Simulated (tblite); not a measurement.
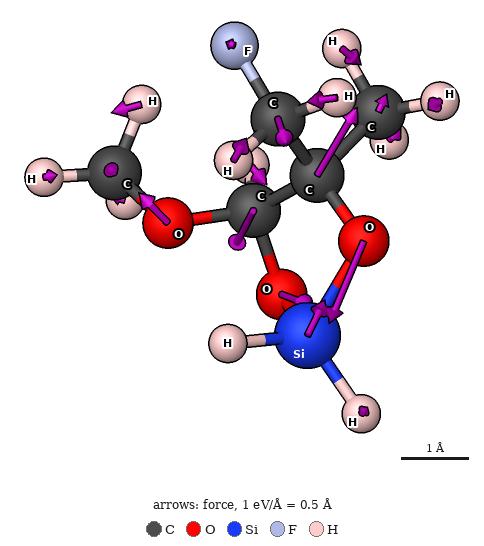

Starting geometry of C₅H₁₁FO₃Si with the computed forces as purple arrows. Style: ball-and-stick. Shown at a tilt.

The calculation used tblite 0.8.0, GFN2-xTB geometry optimisation, gas phase. 

Question: What follows when this structure is relaxed?

Answer: It isn't relaxed: the largest force vector, on an O atom, is 2.81 eV/Å. The final displacements have little in common with the starting forces (cosine between the two patterns 0.16). An H atom moves most after the best rigid fit: 1.18 Å. By element the largest moves are H 1.18 Å, O 0.68 Å, F 0.59 Å, C 0.48 Å, Si 0.32 Å. Some distances before and after: O–Si 1.735 → 1.637 Å, C–C 1.471 → 1.554 Å, C–H 1.133 → 1.091 Å, C–O 1.383 → 1.406 Å. Bond angles that change, for instance: C–O–Si 96.3° → 110.0°, Si–O–C 101.9° → 111.6°, O–Si–H 113.7° → 105.2°. Among other motions, torsion angles change about C–O by about 55°, O–Si by about 40°, O–Si by about 30°. Over 134 geometry steps the energy falls by 33.2 kcal/mol. Cost: 2 s on 1 thread of Arm Neoverse N1, with other jobs on the host.
